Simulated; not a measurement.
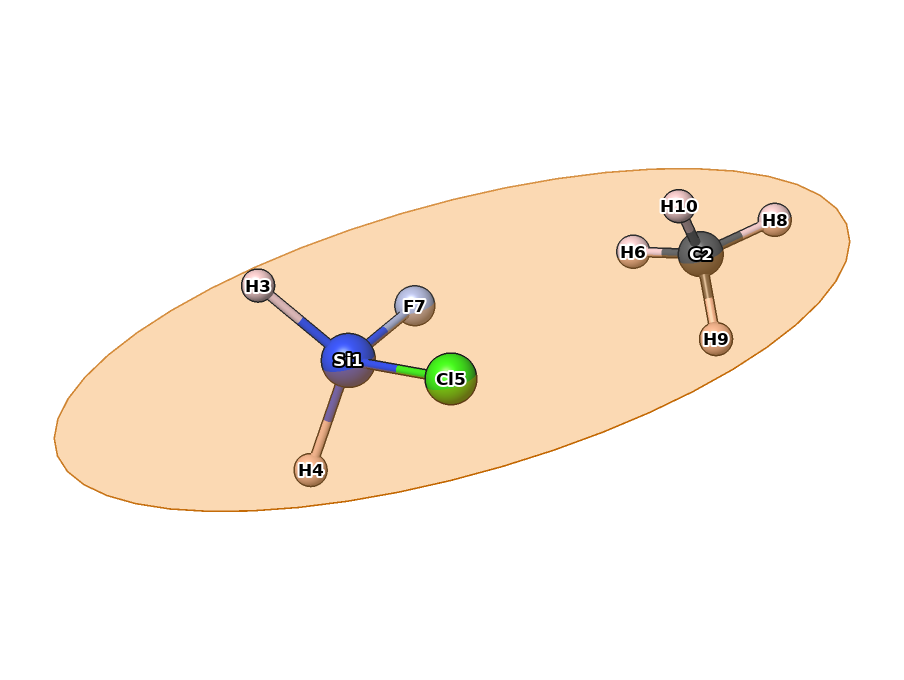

A disc through the centre of mass is drawn in. Atoms fade into the background with distance from the viewer. Computed geometry: PBE0-D4/def2-TZVP optimisation. No frequency run is at hand to confirm it as a minimum.

Q: Is the plane of the disc a mirror plane of the structure?

A: Yes. The reflection leaves Si1, C2, Cl5, H6, F7, H8 in place and moves H3 ↔ H4; H9 ↔ H10. The point group is Cs.

Timing: the PBE0-D4/def2-TZVP run behind this (10 atoms in its input) took 89 s of wall time on 4 threads of AMD EPYC. The host was shared with other jobs. The program was a development build.
